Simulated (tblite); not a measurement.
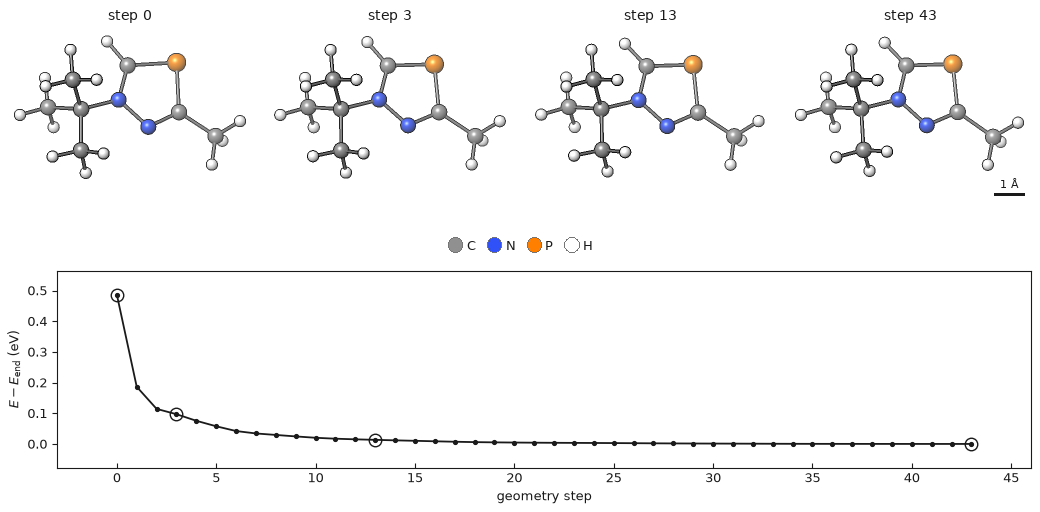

Frames of a relaxation of C$_{7}$H$_{13}$N$_{2}$P, marked on the history of the run. A ball-and-stick model, seen at a tilt.

Computed with tblite 0.8.0, GFN2-xTB geometry optimisation, gas phase. 

Q: Describe the path.

A: The largest move after the best rigid fit is that of an H atom, 0.16 Å. By element the largest moves are H 0.16 Å, P 0.16 Å, C 0.10 Å, N 0.07 Å. Some distances before and after: C–P 1.818 → 1.720 Å, C–P 1.840 → 1.773 Å, N–N 1.379 → 1.320 Å, C–N 1.334 → 1.308 Å. Bond angles that change, for instance: C–C–P 120.6° → 125.6°, N–C–P 119.7° → 114.7°, P–C–H 122.2° → 126.9°. After 43 geometry steps the energy has fallen by 0.487 eV. Cost: 0.34 s on 1 thread of Arm Neoverse V2, on a shared host. From step 0 to 3: the P atom moves most (0.11 Å), energy −0.390 eV. From step 3 to 13: an H atom moves most (0.12 Å), energy −0.084 eV. From step 13 to 43: an H atom moves most (0.10 Å), energy −0.013 eV.

| step | E − E(0), eV |
| --- | --- |
| 0 | 0.0000 |
| 1 | -0.3003 |
| 2 | -0.3723 |
| 3 | -0.3896 |
| 4 | -0.4111 |
| 5 | -0.4290 |
| 6 | -0.4445 |
| 7 | -0.4524 |
| 8 | -0.4572 |
| 9 | -0.4620 |
| 10 | -0.4664 |
| 12 | -0.4715 |
| 13 | -0.4732 |
| 15 | -0.4763 |
| 17 | -0.4794 |
| 19 | -0.4814 |
| 20 | -0.4820 |
| 22 | -0.4828 |
| 24 | -0.4834 |
| 26 | -0.4841 |
| 27 | -0.4845 |
| 29 | -0.4851 |
| 31 | -0.4855 |
| 33 | -0.4860 |
| 34 | -0.4861 |
| 36 | -0.4863 |
| 38 | -0.4864 |
| 40 | -0.4865 |
| 41 | -0.4865 |
| 43 | -0.4865 |
